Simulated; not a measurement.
The input:

```
crystal:
  lattice:
    - [4.132345469, 0.0, 0.0]
    - [-2.0661727345, 3.5787161534, 0.0]
    - [0.0, 0.0, 32.0]
  atoms:
    - { symbol: Mg, position: [0.0, 0.0, 0.5] }
    - { symbol: I, position: [0.3333333333, 0.6666666667, 0.5525562492] }
    - { symbol: I, position: [0.6666666667, 0.3333333333, 0.4474437508] }
  periodic: [true, true, false]
basis:
  ecutwfc: 500
kpoints:
  mp_grid: { grid: [6, 6, 1] }
  band_path:
    path:
      - [0, 0, 0]
      - [0.5, 0, 0]
      - [0.333333333333, 0.333333333333, 0]
      - [0, 0, 0]
    npoints: 8
hamiltonian:
  xc: r2scan
scf:
  occupations: { method: gaussian, width: 0.02 }
output:
  forces: true
  stress: true
  eigenvalues: true
  populations: true
```

What will the band structure look like? The path is Γ–M–K–Γ.

The material is gapped. The gap along this path is 4.27 eV and indirect, from the valence-band top at Γ to the conduction-band bottom at M; the smallest direct gap is 4.76 eV, at M. Two bands meet at the valence-band top at Γ: it is doubly degenerate (spin aside). The top valence band spans 0.8 eV and the lowest conduction band 1.4 eV. The direct gaps are 4.95 eV at Γ, 4.76 eV at M and 5.91 eV at K.

Spin-orbit coupling is left out, which matters for I.

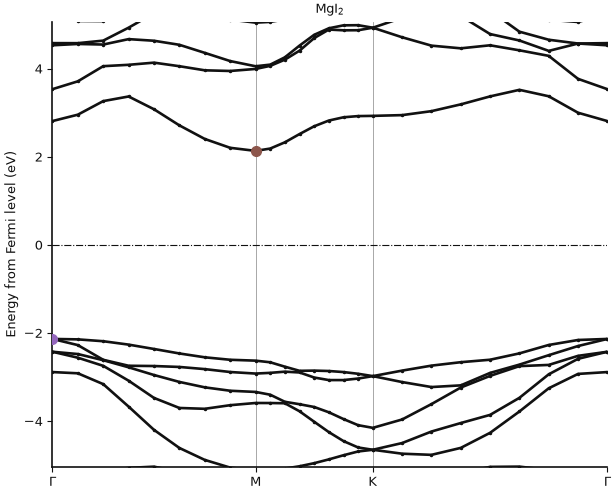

Band structure. Energies are counted from the Fermi level.

Run time: the r2SCAN single point behind this (3 atoms in its input) took 18 s of wall time on one thread (processor not recorded). The program was a development build.
